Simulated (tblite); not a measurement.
## Single-point calculation, with input and output: CoN3H6 (charge −1)

CoN3H6 (Co(NH2)3), charge −1, multiplicity 2, computed with GFN2-xTB, R-SCC, ALPB solvent chcl3 (tblite 0.8.0).

The geometry is that of the parent species in another charge or spin state. The geometry comes from this level: GFN2-xTB.

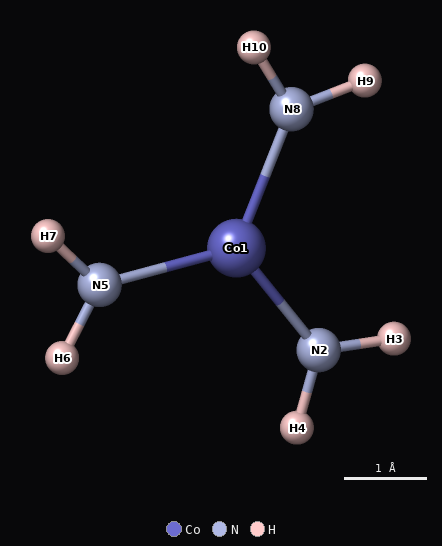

The structure as given in the input (ball-and-stick view, seen at a tilt; atoms are numbered from 1 in the order of the input). Sticks mark near contacts. Bond lengths as drawn: Co–N 1.86 Å and H–N 1.01 Å.

Input (job.py)
```python
# GFN2-xTB single point with ASE
import json
import numpy as np
from ase.io.zmatrix import parse_zmatrix
from tblite.ase import TBLite
from ase.units import kcal, mol as mol_
from ase.units import Debye

mol = parse_zmatrix("""
Co
N 1 1.857979
H 2 1.013135 1 126.46882
H 2 1.013141 3 106.85767 1 -179.98006
N 1 1.857439 2 120.10367 3 -179.70073
H 5 1.013261 1 126.44781 2 0.24472
H 5 1.013256 6 106.85721 1 -179.97817
N 1 1.858285 5 120.02974 7 0.214
H 8 1.013292 1 126.61499 5 179.80132
H 8 1.013319 9 106.86241 1 179.98123
""")
start = mol.get_positions()

mol.calc = TBLite(
    method="GFN2-xTB",
    charge=-1,
    multiplicity=2,
    max_iterations=500,
    guess="eeq",
    electronic_temperature=1000,
    solvation=("alpb", "chcl3"),
)
print(f"Potential energy: {mol.get_potential_energy() / (kcal / mol_):.6f} kcal/mol")
print(f"Dipole: {np.linalg.norm(mol.get_dipole_moment()) / Debye:.4f} D")
for a, q in zip(mol, mol.get_charges()):
    print(f"{a.symbol}{a.index + 1} {q:+.4f}")
json.dump(dict(energy=mol.get_potential_energy(), forces=mol.get_forces().tolist(), dipole=mol.get_dipole_moment().tolist(), charges=mol.get_charges().tolist(),
               symbols=mol.get_chemical_symbols(), start=start.tolist(), final=mol.positions.tolist()), open("results.json", "w"))
```

Machine: 1 thread of Arm Neoverse V1, 24 GiB of memory available, shared host.

Launch command:
```bash
python job.py
```

Log
```
------------------------------------------------------------
  cycle        total energy    energy error   density error
------------------------------------------------------------
      1     -14.97575340465  -1.5094810E+01   3.8961969E-01
      2     -15.51531549553  -5.3956209E-01   2.5637091E-01
      3     -15.58631203635  -7.0996541E-02   1.5910218E-01
      4     -15.52807598013   5.8236056E-02   1.7899404E-01
      5     -15.61657097863  -8.8494998E-02   5.4502151E-02
      6     -15.61787283174  -1.3018531E-03   3.6744257E-02
      7     -15.62040332555  -2.5304938E-03   1.7619462E-02
      8     -15.62123823754  -8.3491199E-04   1.3035823E-03
      9     -15.62121813950   2.0098039E-05   4.1751683E-03
     10     -15.62124253402  -2.4394521E-05   7.1197157E-04
     11     -15.62124374891  -1.2148865E-06   3.8330825E-04
     12     -15.62124401081  -2.6190040E-07   2.7387578E-04
     13     -15.62124425922  -2.4841212E-07   1.2404585E-05
------------------------------------------------------------

 total:                                   0.004 sec
Potential energy: -9802.478767 kcal/mol
Dipole: 0.0166 D
Co1 -0.0906
N2 -0.4815
H3 +0.0892
H4 +0.0891
N5 -0.4815
H6 +0.0892
H7 +0.0890
N8 -0.4813
H9 +0.0892
H10 +0.0892
```

Key numbers

| quantity | value |
| --- | --- |
| outcome | converged |
| total energy | −15.621244 hartree |
| largest force | 0.764 eV/Å |
| wall time | 0.66 s |
| peak memory | 0.11 GiB |

Remarks

Settings chosen away from the usual ones: etemp; guess; max_iter; solvent; solvent_model.
